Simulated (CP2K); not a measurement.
**CH6ClNSi (SMILES C[SiH](N)Cl): PBE0/TZV2P-MOLOPT-PBE0-GTH (core potential)**

Aim: the energy change on altering one bond length of CH6ClNSi at PBE0/TZV2P-MOLOPT-PBE0-GTH (core potential), from 2 runs. 

The calculation is run with CP2K 2026.2.

2 further runs of the same task are left out: 2 that didn't finish.

## 1. The system as given

CH6ClNSi has 10 atoms, charge 0, and is taken as a singlet. As SMILES, `C[SiH](N)Cl`. The coordinates come from a PBE0-D4/def2-TZVP relaxation. This is one conformer, not always the lowest.

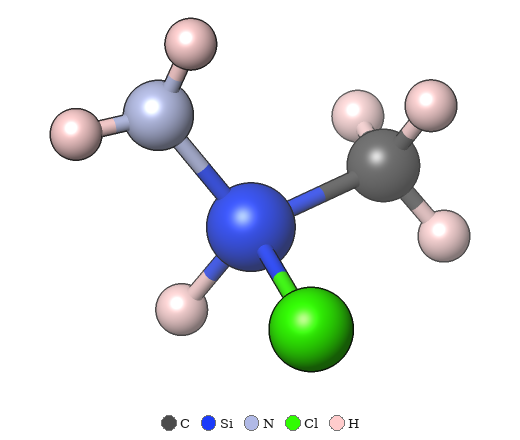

The structure, seen from a chosen angle (carbon dark grey, silicon blue, nitrogen light blue, chlorine green, hydrogen pink).

## 2. The energy at PBE0/TZV2P-MOLOPT-PBE0-GTH (core potential)

Contents of molecule.inp:

```
&GLOBAL
   PROJECT molecule
   RUN_TYPE ENERGY
   PRINT_LEVEL MEDIUM
&END

&FORCE_EVAL
   METHOD QUICKSTEP
   &DFT
      BASIS_SET_FILE_NAME BASIS_MOLOPT_UZH
      BASIS_SET_FILE_NAME BASIS_ADMM_UZH
      POTENTIAL_FILE_NAME POTENTIAL_UZH
      &QS
         METHOD GPW
         EPS_DEFAULT 1.0E-10
      &END
      &MGRID
         CUTOFF 400
         REL_CUTOFF 50
         NGRIDS 4
      &END
      &POISSON
         PERIODIC NONE
         POISSON_SOLVER MULTIPOLE
      &END
      &SCF
         SCF_GUESS ATOMIC
         EPS_SCF 1.0E-06
         MAX_SCF 80
         ADDED_MOS 3
         &DIAGONALIZATION
            ALGORITHM STANDARD
         &END
         &MIXING
            METHOD DIRECT_P_MIXING
            ALPHA 0.4
         &END
      &END
      ! functional
      &XC
         &XC_FUNCTIONAL
            &PBE
               SCALE_X 0.75
               SCALE_C 1.0
            &END
         &END
         ! exact exchange
         &HF
            FRACTION 0.25
            &SCREENING
               EPS_SCHWARZ 1.0E-09
            &END
            &MEMORY
               MAX_MEMORY 1050
            &END
         &END
      &END
      &AUXILIARY_DENSITY_MATRIX_METHOD
         ADMM_TYPE ADMMS
         EXCH_CORRECTION_FUNC PBEX
      &END
      &PRINT
         &MOMENTS
            PERIODIC F
            REFERENCE COM
            MAX_MOMENT 1
         &END
         &MO ON
            ENERGIES T
            OCCUPATION_NUMBERS T
            NDIGITS 6
            &EACH
               QS_SCF 0
            &END
            ADD_LAST NUMERIC
         &END
         &HIRSHFELD OFF
         &END
      &END
   &END
   ! atoms, cell and kinds
   &SUBSYS
      ! box in angstrom
      &CELL
         ABC 10.6 10.4 10.4
         PERIODIC NONE
      &END
      &COORD
         SCALED T
         C    0.40678774   0.59210577   0.47922115
         Si   0.48874057   0.43846154   0.51347115
         N    0.60726887   0.46330769   0.62156731
         Cl   0.55010849   0.36587500   0.33775962
         H    0.33172170   0.57760577   0.40883654
         H    0.36573113   0.63147115   0.56716346
         H    0.47258019   0.66268269   0.43962500
         H    0.40563679   0.33731731   0.56693269
         H    0.66827830   0.53655769   0.60875962
         H    0.65084434   0.38739423   0.66224038
      &END
      &KIND C
         BASIS_SET ORB TZV2P-MOLOPT-PBE0-GTH-q4
         BASIS_SET AUX_FIT admm-tzp-q4
         POTENTIAL GTH-PBE0-q4
      &END
      &KIND Si
         BASIS_SET ORB TZV2P-MOLOPT-PBE0-GTH-q4
         BASIS_SET AUX_FIT admm-tzp-q4
         POTENTIAL GTH-PBE0-q4
      &END
      &KIND N
         BASIS_SET ORB TZV2P-MOLOPT-PBE0-GTH-q5
         BASIS_SET AUX_FIT admm-tzp-q5
         POTENTIAL GTH-PBE0-q5
      &END
      &KIND Cl
         BASIS_SET ORB TZV2P-MOLOPT-PBE0-GTH-q7
         BASIS_SET AUX_FIT admm-tzp-q7
         POTENTIAL GTH-PBE0-q7
      &END
      &KIND H
         BASIS_SET ORB TZV2P-MOLOPT-PBE0-GTH-q1
         BASIS_SET AUX_FIT admm-tzp-q1
         POTENTIAL GTH-PBE0-q1
      &END
   &END
&END
```

The run is started by

```
$ OMP_NUM_THREADS=1 cp2k.psmp -i molecule.inp -o molecule.out
```

Standard output:

```text
CP2K| version string:                                       CP2K version 2026.2
[...]
 GLOBAL| Method name                                                        CP2K
[...]
 GLOBAL| Run type                                                         ENERGY
[...]
 DFT| Spin restricted Kohn-Sham (RKS) calculation                            RKS
 DFT| Multiplicity                                                             1
[...]
 DFT| Charge                                                                   0
[...]
 FUNCTIONAL| PBE:
 QS| Method:                                                                 GPW
[...]
 QS| Density cutoff [a.u.]:                                                200.0
[...]
 QS| Relative density cutoff [a.u.]:                                        25.0
[...]
                             - Atoms:                                         10
[...]
                             - Spherical basis functions:                    200
[...]
 Number of electrons:                                                         26
[...]
     1 P_Mix/Diag. 0.40E+00    4.6     2.19730317       -35.4315099586 -3.54E+01
[...]
    16 DIIS/Diag.  0.29E-06    2.4     0.00000030       -38.2276420485 -2.66E-12
  *** SCF run converged in    16 steps ***
[...]
  Overlap energy of the core charge distribution:               0.00000124530687
  Self energy of the core charge distribution:                -90.12882432553309
  Core Hamiltonian energy:                                     24.50446072299799
  Hartree energy:                                              38.03739984459915
  Exchange-correlation energy:                                 -8.19385920453511
  Hartree-Fock Exchange energy:                                -2.44682033130827
  Total energy:                                               -38.22764204847247
[...]
                     Mulliken Population Analysis
 #  Atom  Element  Kind  Atomic population                           Net charge
       1     C        1          4.319787                             -0.319787
       2     Si       2          3.326411                              0.673589
       3     N        3          5.337454                             -0.337454
       4     Cl       4          7.355059                             -0.355059
       5     H        5          0.922151                              0.077849
       6     H        5          0.925715                              0.074285
       7     H        5          0.928048                              0.071952
       8     H        5          1.074432                             -0.074432
       9     H        5          0.907060                              0.092940
      10     H        5          0.903883                              0.096117
 # Total charge                             26.000000                 -0.000000
[...]
  Dipole moment [Debye]
    X=  0.4349905E+00 Y=  0.1226887E+01 Z=  0.1528290E+01  Total=      2.0075212
 ENERGY| Total FORCE_EVAL ( QS ) energy [hartree]            -38.227642048472468
[...]
```

It took 43 s on 1 thread of Arm Neoverse V2, shared host; peak memory 1 GiB.

## 3. The distorted shape, same level

Contents of mol.inp:

```
&GLOBAL
  PROJECT_NAME mol
  RUN_TYPE ENERGY
  PRINT_LEVEL MEDIUM
&END

&FORCE_EVAL
  METHOD QS
  &DFT
    BASIS_SET_FILE_NAME BASIS_MOLOPT_UZH
    BASIS_SET_FILE_NAME BASIS_ADMM_UZH
    POTENTIAL_FILE_NAME POTENTIAL_UZH
    CHARGE 0
    MULTIPLICITY 1
    &QS
      METHOD GPW
      EPS_DEFAULT 1.0E-10
    &END
    ! plane-wave cutoff in Ry
    &MGRID
      CUTOFF 400
      REL_CUTOFF 50
      NGRIDS 4
    &END
    ! cluster boundary conditions
    &POISSON
      PERIODIC NONE
      POISSON_SOLVER MULTIPOLE
    &END
    &SCF
      SCF_GUESS ATOMIC
      EPS_SCF 1.0E-06
      MAX_SCF 80
      ADDED_MOS 3
      &DIAGONALIZATION
        ALGORITHM STANDARD
      &END
      &MIXING
        METHOD DIRECT_P_MIXING
        ALPHA 0.4
      &END
    &END
    &XC
      &XC_FUNCTIONAL
        &PBE
          SCALE_X 0.75
          SCALE_C 1.0
        &END
      &END
      &HF
        FRACTION 0.25
        &SCREENING
          EPS_SCHWARZ 1.0E-09
          SCREEN_ON_INITIAL_P F
        &END
        &INTERACTION_POTENTIAL
          POTENTIAL_TYPE COULOMB
        &END
        &MEMORY
          MAX_MEMORY 1050
        &END
      &END
    &END
    &AUXILIARY_DENSITY_MATRIX_METHOD
      ADMM_TYPE ADMMS
      EXCH_CORRECTION_FUNC PBEX
    &END
    ! extra output
    &PRINT
      &MOMENTS
        PERIODIC F
        REFERENCE COM
        MAX_MOMENT 1
      &END
      &MO ON
        ENERGIES T
        OCCUPATION_NUMBERS T
        NDIGITS 6
        &EACH
          QS_SCF 0
        &END
        ADD_LAST NUMERIC
      &END
      &HIRSHFELD OFF
      &END
    &END
  &END
  ! atoms, cell and kinds
  &SUBSYS
    &CELL
      ABC [angstrom] 10.6 10.4 10.6
      PERIODIC NONE
    &END
    &COORD
      C      4.311950     6.157900     5.220972
      Si     5.180650     4.560000     5.577171
      N      6.437050     4.818400     6.701372
      Cl     5.928737     3.691851     3.475628
      H      3.516250     6.007100     4.488972
      H      3.876750     6.567300     6.135572
      H      5.009350     6.891900     4.809172
      H      4.299750     3.508100     6.133172
      H      7.083750     5.580200     6.568172
      H      6.898950     4.028900     7.124372
    &END
    &KIND C
      BASIS_SET ORB TZV2P-MOLOPT-PBE0-GTH-q4
      BASIS_SET AUX_FIT admm-tzp-q4
      POTENTIAL GTH-PBE0-q4
    &END
    &KIND Si
      BASIS_SET ORB TZV2P-MOLOPT-PBE0-GTH-q4
      BASIS_SET AUX_FIT admm-tzp-q4
      POTENTIAL GTH-PBE0-q4
    &END
    &KIND N
      BASIS_SET ORB TZV2P-MOLOPT-PBE0-GTH-q5
      BASIS_SET AUX_FIT admm-tzp-q5
      POTENTIAL GTH-PBE0-q5
    &END
    &KIND Cl
      BASIS_SET ORB TZV2P-MOLOPT-PBE0-GTH-q7
      BASIS_SET AUX_FIT admm-tzp-q7
      POTENTIAL GTH-PBE0-q7
    &END
    &KIND H
      BASIS_SET ORB TZV2P-MOLOPT-PBE0-GTH-q1
      BASIS_SET AUX_FIT admm-tzp-q1
      POTENTIAL GTH-PBE0-q1
    &END
  &END
&END
```

The run is started by

```
$ OMP_NUM_THREADS=1 cp2k.psmp mol.inp > mol.out
```

Standard output, cut to the lines that bear on the results:

```text
CP2K| version string:                                       CP2K version 2026.2
[...]
 GLOBAL| Method name                                                        CP2K
[...]
 GLOBAL| Run type                                                         ENERGY
[...]
 DFT| Spin restricted Kohn-Sham (RKS) calculation                            RKS
 DFT| Multiplicity                                                             1
[...]
 DFT| Charge                                                                   0
[...]
 FUNCTIONAL| PBE:
 QS| Method:                                                                 GPW
[...]
 QS| Density cutoff [a.u.]:                                                200.0
[...]
 QS| Relative density cutoff [a.u.]:                                        25.0
[...]
                             - Atoms:                                         10
[...]
                             - Spherical basis functions:                    200
[...]
 Number of electrons:                                                         26
[...]
     1 P_Mix/Diag. 0.40E+00    4.5     2.39221393       -35.4246643321 -3.54E+01
[...]
    16 DIIS/Diag.  0.52E-06    2.5     0.00000042       -38.2084539691 -5.99E-12
  *** SCF run converged in    16 steps ***
[...]
  Overlap energy of the core charge distribution:               0.00000124461376
  Self energy of the core charge distribution:                -90.12882432553309
  Core Hamiltonian energy:                                     24.31459418585628
  Hartree energy:                                              38.17763171308677
  Exchange-correlation energy:                                 -8.14294649684871
  Hartree-Fock Exchange energy:                                -2.42891029031202
  Total energy:                                               -38.20845396913701
[...]
                     Mulliken Population Analysis
 #  Atom  Element  Kind  Atomic population                           Net charge
       1     C        1          4.307469                             -0.307469
       2     Si       2          3.321742                              0.678258
       3     N        3          5.319887                             -0.319887
[...]
  Dipole moment [Debye]
    X= -0.4786550E-01 Y=  0.1971907E+01 Z=  0.3082834E+01  Total=      3.6598596
 ENERGY| Total FORCE_EVAL ( QS ) energy [hartree]            -38.208453969137011
[...]
```

Wall time 43 s (1 thread of Arm Neoverse V2, shared host); peak memory 1 GiB.

## 4. Summary of results

Level: PBE0/TZV2P-MOLOPT-PBE0-GTH (core potential).

| quantity | value |
| --- | --- |
| first shape: total energy | -38.22764 Eh |
| first shape: dipole moment | 2.01 D |
| first shape: HOMO energy | -7.80 eV |
| first shape: LUMO energy | 0.66 eV |
| first shape: HOMO–LUMO gap | 8.46 eV |
| distorted shape: total energy | -38.20845 Eh |
| distorted shape: dipole moment | 3.66 D |
| distorted shape: HOMO energy | -7.95 eV |
| distorted shape: LUMO energy | -0.13 eV |
| distorted shape: HOMO–LUMO gap | 7.83 eV |
| energy change with the Si2–Cl4 bond stretched from 2.081 to 2.394 Å | 0.522 eV |

In words: With the Si2–Cl4 bond stretched from 2.081 to 2.394 Å the energy rises by 0.52 eV (12.0 kcal/mol).
